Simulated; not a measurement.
# 1T-PtSe2 bilayer, AA: gap against applied field, fitted and tested on a withheld row

System: 1T-PtSe2 bilayer, AA, 4 Se and 2 Pt in the cell. Cell as run: a = 3.735, b = 3.735, c = 25.581 Å, angles 90.0, 90.0, 120.0°, 6 atoms. From the study “1T-PtSe2 bilayer (AA) in a perpendicular field”.

Method: plane-wave DFT, PBE-D3(BJ), built-in PAW; response to a field along the normal, atoms held. The program's warnings: xc potential rough in thin density. Semilocal functionals give gaps that are too small, and excitons are not included. Spin-orbit coupling is left out, which matters for the bands of elements this heavy.

The smaller of the gaps on the path and on the k-mesh, counted as 0 under 0.03 eV.

Computed values, one withheld:

```tsv
applied field (V/Å)	gap (eV)
-0.1	0.2234
0	0.2235
0.1	0.2234
0.2	?
0.3	0.2228
```

**Question.** What gap should the row at applied field = 0.2 V/Å hold? Fit a suitable law to the other rows.

**Law.** A field shifts band edges to first order where they sit on different layers and to second order through mixing, so the gap is fitted as a parabola in the field. In symbols, E_g = c0 + c1 F + c2 F², with gap in eV.

**Fit.** Least squares on 4 rows gives c0 = 0.223485, c1 = 2.7273e-5 and c2 = -0.0077273.

```tsv
applied field (V/Å)	computed	fit	computed − fit
-0.1	0.2234	0.22340	0.00000
0	0.2235	0.22348	0.00002
0.1	0.2234	0.22341	-0.00001
0.3	0.2228	0.22280	0.00000
```

The linear term is 2.7e-5 eV per V/Å and the quadratic one -0.00773 eV per (V/Å)².

**Prediction.** At applied field = 0.2 V/Å the law predicts 0.22318 eV. The computed value is 0.2232 eV, within one unit of its last digit of the prediction. The row lies between fitted rows, so this is an interpolation.

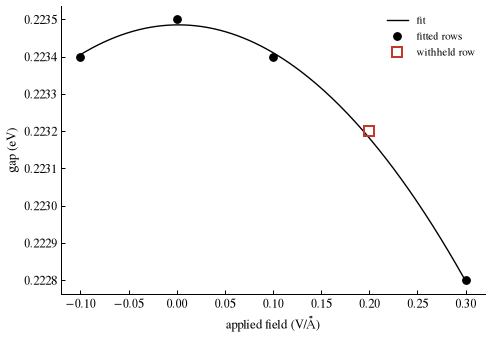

The rows, the fitted law and the withheld row.

Measured cost of this study's runs, whether or not they are used above (PBE-D3(BJ), PtSe2, 6 atoms, k-mesh 12×12×1, cutoff 420 eV), all on 4 threads of Intel Xeon at 2.70GHz, shared host:

| run | runs | wall time |
| --- | --- | --- |
| SCF, bands and DOS | 1 | 28 s |
| SCF and bands | 4 | 25 to 29 s each |

[Logs are printed without paths, hosts, clocks, repeated set-up lines and the standing remarks that a program may print on its own settings, such as how far it seeks lower states.]

[Hosts, paths, dates, database ids (printed as entryN), source tags and the programs' standing remarks are cut or masked in the printed files.]

[Maps of the electrostatic potential energy from the program leave out the sawtooth potential of an applied field or a dipole correction, so their vacuum need not be flat; planar profiles and work functions include it.]
